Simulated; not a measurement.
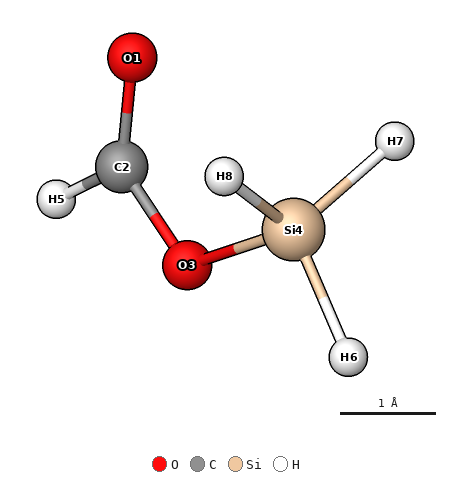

Figure 1. The starting structure (ball-and-stick view, seen at a tilt; atoms are numbered from 1 in the order of the input).

# Nudged elastic band, with input and output: CH4O2Si

The run: nudged elastic band of CH4O2Si. Method and program: RKS PBE/def2-SVP.

One setting was made poor on purpose. It belongs to a series of runs on one base structure; here: band between the two ends. Figures and captions count atoms from 1; the log counts them from 0 in places.

**The input**
```yaml
crystal:
  periodic: [false, false, false]
  atoms:
    - { symbol: O, position_ang: [1.337471, -0.240974, 1.29095] }
    - { symbol: C, position_ang: [1.45803, 0.313555, 0.218414] }
    - { symbol: O, position_ang: [0.467606, 0.453736, -0.680216] }
    - { symbol: Si, position_ang: [-1.079008, -0.220501, -0.23557] }
    - { symbol: H, position_ang: [2.405461, 0.777172, -0.158287] }
    - { symbol: H, position_ang: [-1.922016, 0.106678, -1.427405] }
    - { symbol: H, position_ang: [-0.967398, -1.702611, -0.05467] }
    - { symbol: H, position_ang: [-1.607945, 0.455845, 0.991083] }
basis:
  gaussian: { orbitals: def2-SVP }
hamiltonian:
  xc: pbe
neb:
  order_check: false
  images: 9
  f_tol: 0.05
  max_iterations: 60
  initial_path: linear
  final_atoms:
    - { symbol: O, position_ang: [1.6171239, -0.78840382, -0.55897035] }
    - { symbol: C, position_ang: [1.48518626, 0.26026153, 0.03765911] }
    - { symbol: O, position_ang: [0.30156881, 0.77733705, 0.41170147] }
    - { symbol: Si, position_ang: [-1.1133505, -0.15330409, -0.00855573] }
    - { symbol: H, position_ang: [2.32820004, 0.92743436, 0.35099768] }
    - { symbol: H, position_ang: [-1.22978954, -0.27918272, -1.49600104] }
    - { symbol: H, position_ang: [-1.07568412, -1.48965503, 0.66574349] }
    - { symbol: H, position_ang: [-2.22105385, 0.68841273, 0.54172439] }
```

Hardware: 1 thread of Arm Neoverse V1, 24 GiB of memory available, shared host.

Run as:
```bash
dft run input.yaml --threads 1 --pin off --max-ram 2048MiB --backend cpu --events-out ev --progress --plain --runs-dir out
```

**What the program printed**
```
Engine: dft, aarch64-unknown-linux-gnu
Functional definition: PBE
  parameter kappa = 0.804
  parameter beta = 0.06672455060314922
  exchange = pbe_x(kappa = kappa, mu = beta*pi^2/3)
  correlation = pbe_c(beta = beta)
872 factors; their error is unknown
mean field evaluation 1: about -13053.4994 eV, gradient 5.2e1 eV
mean field evaluation 2: about -13035.9498 eV, gradient 1.1e2 eV
mean field evaluation 4: about -13058.2020 eV, gradient 1.3e1 eV
mean field evaluation 8: about -13058.4920 eV, gradient 1.3e-1 eV
mean field evaluation 16: about -13058.4395 eV, gradient 3.7e-5 eV
mean field -13058.43947912 eV, -479.8887995295 hartree, gradient 3.7e-5 eV, S^2 0.000000; 0 other end points of the search recorded, 0 dependent functions left out
the calculation of the forces begins
reference -13058.43950800 eV, -479.8888005908 hartree; 20, 20 occupied and 60, 60 virtual orbitals, 872 factors
872 factors; their error is unknown
mean field evaluation 32: about -13058.4395 eV, gradient 2.0e-4 eV
mean field -13058.43945712 eV, -479.8887987210 hartree, gradient 3.1e-5 eV, S^2 0.000000; 0 other end points of the search recorded, 0 dependent functions left out
[... from here on the field's lines of each further geometry are left out, up to the last ...]
NEB iter   1: max|band force component| = 1.287e2 eV/Å  barrier→ = 19.5837 eV  barrier← = 19.5837 eV  Δτ_max = 0.1990 Å  (275 SCF iters)
NEB iter   2: max|band force component| = 2.589e1 eV/Å  barrier→ = 3.8836 eV  barrier← = 3.8836 eV  Δτ_max = 0.1957 Å  (300 SCF iters)
NEB iter   3: max|band force component| = 1.418e1 eV/Å  barrier→ = 1.6090 eV  barrier← = 1.6090 eV  Δτ_max = 0.1945 Å  (268 SCF iters)
NEB iter   4: max|band force component| = 4.340e0 eV/Å  barrier→ = 0.5292 eV  barrier← = 0.5292 eV  Δτ_max = 0.1955 Å  (302 SCF iters)
NEB iter   5: max|band force component| = 1.910e0 eV/Å  barrier→ = 0.2865 eV  barrier← = 0.2865 eV  Δτ_max = 0.0915 Å  (284 SCF iters)
NEB iter   6: max|band force component| = 1.179e0 eV/Å  barrier→ = 0.1358 eV  barrier← = 0.1357 eV  Δτ_max = 0.0479 Å  (252 SCF iters)
NEB iter   7: max|band force component| = 6.633e-1 eV/Å  barrier→ = 0.1095 eV  barrier← = 0.1094 eV  Δτ_max = 0.0286 Å  (253 SCF iters)
NEB iter   8: max|band force component| = 3.178e-1 eV/Å  barrier→ = 0.1039 eV  barrier← = 0.1038 eV  CI = image 5  Δτ_max = 0.0444 Å  (260 SCF iters)
NEB iter   9: max|band force component| = 1.096e-1 eV/Å  barrier→ = 0.1008 eV  barrier← = 0.1007 eV  CI = image 5  Δτ_max = 0.0202 Å  (252 SCF iters)
NEB iter  10: max|band force component| = 5.777e-2 eV/Å  barrier→ = 0.0999 eV  barrier← = 0.0999 eV  CI = image 5  Δτ_max = 0.0083 Å  (238 SCF iters)
the calculation of the forces begins
reference -13058.42546687 eV, -479.8882845887 hartree; 20, 20 occupied and 60, 60 virtual orbitals, 872 factors
872 factors; their error is unknown
mean field evaluation 992: about -13058.3920 eV, gradient 1.5e-1 eV
mean field -13058.33971190 eV, -479.8851331519 hartree, gradient 1.7e-5 eV, S^2 0.000000; 1 other end points of the search recorded, 0 dependent functions left out
the calculation of the forces begins
reference -13058.33974177 eV, -479.8851342494 hartree; 20, 20 occupied and 60, 60 virtual orbitals, 872 factors
NEB iter  11: max|band force component| = 3.143e-2 eV/Å  barrier→ = 0.0998 eV  barrier← = 0.0997 eV  CI = image 5  Δτ_max = 0.0000 Å  (458 SCF iters)
```

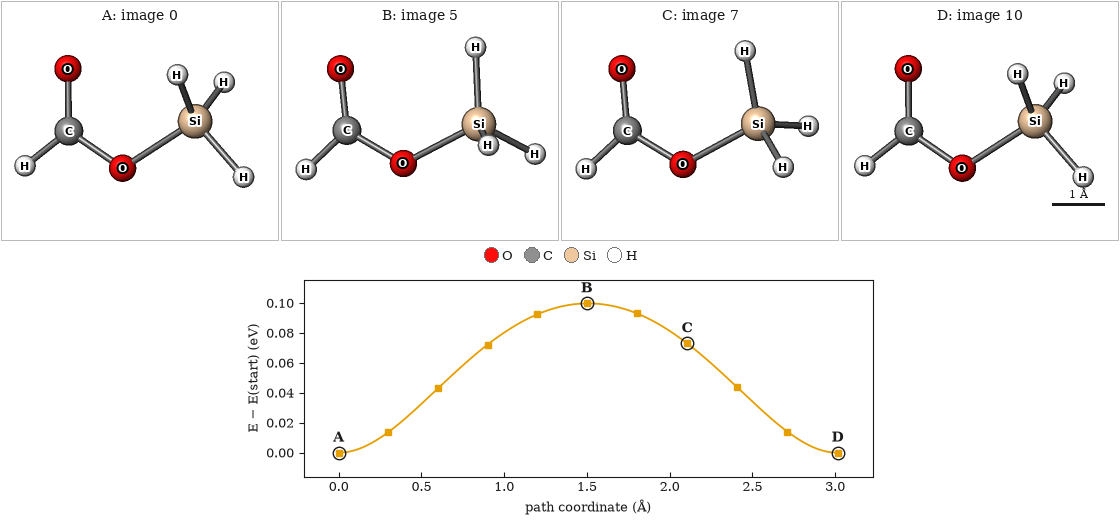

Figure 2. Images of the last band (counted from 0; ball-and-stick, seen at a tilt) above the energy along the path; the line is a cubic interpolation that uses the forces. The highest image is number 5, 0.100 eV above the start and 0.100 eV above the end (the climbing image); start and end have the same energy. The path is 3.01 Å long. The band converged in 11 iterations.

```
Total energy: -13058.33974177 eV, -479.8851342494 hartree
Atom 0 at     1.781555    -1.005555     0.210558 Å, force     0.001606     0.028864    -0.009750 eV/Å
Atom 1 at     1.562871     0.138302    -0.110962 Å, force    -0.026638    -0.005960     0.012809 eV/Å
Atom 2 at     0.344499     0.714401    -0.234373 Å, force     0.017741    -0.012637     0.007457 eV/Å
Atom 3 at    -1.171034    -0.068581     0.057124 Å, force     0.005776    -0.000729    -0.007473 eV/Å
Atom 4 at     2.352659     0.896243    -0.354499 Å, force     0.002633    -0.010524    -0.004701 eV/Å
Atom 5 at    -1.944578     0.046529    -1.221046 Å, force    -0.001134     0.002015     0.002536 eV/Å
Atom 6 at    -0.992589    -1.498872     0.456808 Å, force    -0.001098    -0.000105     0.001288 eV/Å
Atom 7 at    -1.841182     0.720432     1.140688 Å, force     0.001114    -0.000922    -0.002166 eV/Å
Dipole moment:    -0.255792     0.220894    -0.051854 e Å
this run last wrote the band of iteration 11 to [file]
```

**The last band as extended XYZ (Å, eV, eV/Å)**
```
8
Properties=species:S:1:pos:R:3:forces:R:3 image=0 energy=-13058.43948
O     1.3375   -0.2410    1.2910   -0.0002  -0.0007   0.0019
C     1.4580    0.3136    0.2184    0.0009   0.0013  -0.0049
O     0.4676    0.4537   -0.6802    0.0006   0.0003   0.0017
Si   -1.0790   -0.2205   -0.2356   -0.0013   0.0002  -0.0011
H     2.4055    0.7772   -0.1583    0.0000  -0.0004   0.0015
H    -1.9220    0.1067   -1.4274    0.0000   0.0000   0.0001
H    -0.9674   -1.7026   -0.0547    0.0001  -0.0007   0.0006
H    -1.6079    0.4558    0.9911   -0.0001   0.0000   0.0003
8
Properties=species:S:1:pos:R:3:forces:R:3 image=1 energy=-13058.42573
O     1.4668   -0.4162    1.1682   -0.0251   0.0416   0.0237
C     1.4884    0.2785    0.1751   -0.0139   0.0030   0.0041
O     0.4261    0.5257   -0.6143    0.0117  -0.0152  -0.0240
Si   -1.1055   -0.1883   -0.1950    0.0055  -0.0049  -0.0005
H     2.3958    0.8064   -0.2165    0.0053  -0.0161  -0.0033
H    -1.9268    0.0733   -1.4176   -0.0113   0.0153   0.0112
H    -0.9686   -1.6577    0.0526    0.0003  -0.0098  -0.0257
H    -1.6840    0.5211    0.9918    0.0275  -0.0137   0.0146
8
Properties=species:S:1:pos:R:3:forces:R:3 image=2 energy=-13058.39648
O     1.5979   -0.5855    1.0036   -0.0297   0.0428   0.0501
C     1.5198    0.2415    0.1233   -0.0087   0.0092  -0.0031
O     0.3916    0.5797   -0.5337    0.0126  -0.0101  -0.0294
Si   -1.1329   -0.1565   -0.1472    0.0040  -0.0116  -0.0035
H     2.3819    0.8418   -0.2678    0.0047  -0.0212  -0.0119
H    -1.9331    0.0545   -1.3935   -0.0162   0.0212   0.0120
H    -0.9836   -1.6139    0.1558    0.0006  -0.0128  -0.0328
H    -1.7494    0.5812    1.0038    0.0327  -0.0175   0.0186
8
Properties=species:S:1:pos:R:3:forces:R:3 image=3 energy=-13058.36723
O     1.7014   -0.7560    0.7768   -0.0091   0.0360   0.0556
C     1.5446    0.2026    0.0569   -0.0191  -0.0109  -0.0179
O     0.3638    0.6349   -0.4372    0.0219  -0.0020  -0.0253
Si   -1.1548   -0.1229   -0.0877   -0.0004  -0.0042   0.0069
H     2.3687    0.8695   -0.3078    0.0021  -0.0096  -0.0084
H    -1.9431    0.0574   -1.3469   -0.0147   0.0168   0.0078
H    -0.9929   -1.5713    0.2492   -0.0004  -0.0115  -0.0327
H    -1.7955    0.6287    1.0411    0.0198  -0.0147   0.0140
8
Properties=species:S:1:pos:R:3:forces:R:3 image=4 energy=-13058.34703
O     1.7667   -0.8953    0.5111    0.0010   0.0081   0.0314
C     1.5595    0.1682   -0.0233   -0.0103   0.0138  -0.0020
O     0.3476    0.6788   -0.3385    0.0046  -0.0101  -0.0141
Si   -1.1678   -0.0946   -0.0187   -0.0006   0.0051   0.0051
H     2.3569    0.8912   -0.3377    0.0018  -0.0100  -0.0101
H    -1.9485    0.0505   -1.2882   -0.0064   0.0064   0.0028
H    -0.9947   -1.5327    0.3548   -0.0005  -0.0060  -0.0219
H    -1.8276    0.6767    1.0848    0.0103  -0.0073   0.0089
8
Properties=species:S:1:pos:R:3:forces:R:3 image=5 energy=-13058.33971
O     1.7816   -1.0056    0.2106    0.0016   0.0289  -0.0097
C     1.5629    0.1383   -0.1110   -0.0266  -0.0060   0.0128
O     0.3445    0.7144   -0.2344    0.0177  -0.0126   0.0075
Si   -1.1710   -0.0686    0.0571    0.0058  -0.0007  -0.0075
H     2.3527    0.8962   -0.3545    0.0026  -0.0105  -0.0047
H    -1.9446    0.0465   -1.2210   -0.0011   0.0020   0.0025
H    -0.9926   -1.4989    0.4568   -0.0011  -0.0001   0.0013
H    -1.8412    0.7204    1.1407    0.0011  -0.0009  -0.0022
8
Properties=species:S:1:pos:R:3:forces:R:3 image=6 energy=-13058.34642
O     1.7468   -1.0691   -0.0894    0.0035  -0.0022  -0.0375
C     1.5540    0.1187   -0.1960   -0.0321   0.0040   0.0127
O     0.3556    0.7411   -0.1167    0.0267   0.0031  -0.0028
Si   -1.1624   -0.0516    0.1312   -0.0102   0.0005   0.0153
H     2.3544    0.8829   -0.3757    0.0071  -0.0023   0.0100
H    -1.9186    0.0329   -1.1608    0.0152  -0.0105  -0.0044
H    -0.9886   -1.4721    0.5661    0.0023   0.0032   0.0150
H    -1.8491    0.7600    1.1858   -0.0125   0.0042  -0.0083
8
Properties=species:S:1:pos:R:3:forces:R:3 image=7 energy=-13058.36644
O     1.6598   -1.0930   -0.3887   -0.0189   0.0023  -0.0606
C     1.5326    0.1045   -0.2803   -0.0028  -0.0029   0.0094
O     0.3808    0.7562   -0.0103    0.0069   0.0118   0.0195
Si   -1.1443   -0.0383    0.2043    0.0021  -0.0042   0.0095
H     2.3655    0.8474   -0.3872    0.0032  -0.0041   0.0161
H    -1.8826    0.0183   -1.0999    0.0236  -0.0211  -0.0078
H    -0.9790   -1.4489    0.6739    0.0029   0.0067   0.0284
H    -1.8407    0.7967    1.2324   -0.0170   0.0115  -0.0146
8
Properties=species:S:1:pos:R:3:forces:R:3 image=8 energy=-13058.39581
O     1.5356   -1.0681   -0.6587   -0.0334   0.0129  -0.0645
C     1.5018    0.1031   -0.3550   -0.0075   0.0045   0.0027
O     0.4150    0.7630    0.0949    0.0121   0.0041   0.0304
Si   -1.1171   -0.0356    0.2706    0.0037  -0.0022   0.0071
H     2.3768    0.8018   -0.4057    0.0059  -0.0101   0.0185
H    -1.8302   -0.0099   -1.0484    0.0322  -0.0276  -0.0087
H    -0.9590   -1.4336    0.7794    0.0035   0.0072   0.0338
H    -1.8307    0.8222    1.2672   -0.0163   0.0112  -0.0193
8
Properties=species:S:1:pos:R:3:forces:R:3 image=9 energy=-13058.42544
O     1.3896   -1.0096   -0.8801   -0.0282   0.0205  -0.0425
C     1.4661    0.1075   -0.4159   -0.0121   0.0025  -0.0027
O     0.4565    0.7594    0.1910    0.0119  -0.0017   0.0263
Si   -1.0856   -0.0375    0.3259    0.0039  -0.0017   0.0057
H     2.3878    0.7444   -0.4311    0.0053  -0.0113   0.0112
H    -1.7620   -0.0571   -1.0115    0.0289  -0.0210  -0.0079
H    -0.9362   -1.4155    0.8899    0.0024   0.0052   0.0261
H    -1.8239    0.8513    1.2760   -0.0121   0.0075  -0.0161
8
Properties=species:S:1:pos:R:3:forces:R:3 image=10 energy=-13058.43946
O     1.2556   -0.9190   -1.0623    0.0060   0.0150   0.0076
C     1.4346    0.1187   -0.4588   -0.0145  -0.0164  -0.0055
O     0.5007    0.7333    0.2884    0.0058  -0.0007  -0.0027
Si   -1.0582   -0.0465    0.3684    0.0007   0.0001   0.0002
H     2.3955    0.6936   -0.4474    0.0040   0.0022   0.0001
H    -1.6755   -0.1153   -0.9940   -0.0010   0.0005   0.0002
H    -0.9305   -1.4005    0.9948   -0.0008   0.0003   0.0007
H    -1.8301    0.8786    1.2553   -0.0002  -0.0010  -0.0006
```

**Summary**

| quantity | value |
| --- | --- |
| outcome | converged |
| highest image above the start | 0.100 eV |
| highest image above the end | 0.100 eV |
| wall time | 3.5 min |
| peak memory | 0.14 GiB |

A deliberately poor setting: straight start. Whether the highest image is a saddle point, and of what order, was not checked.
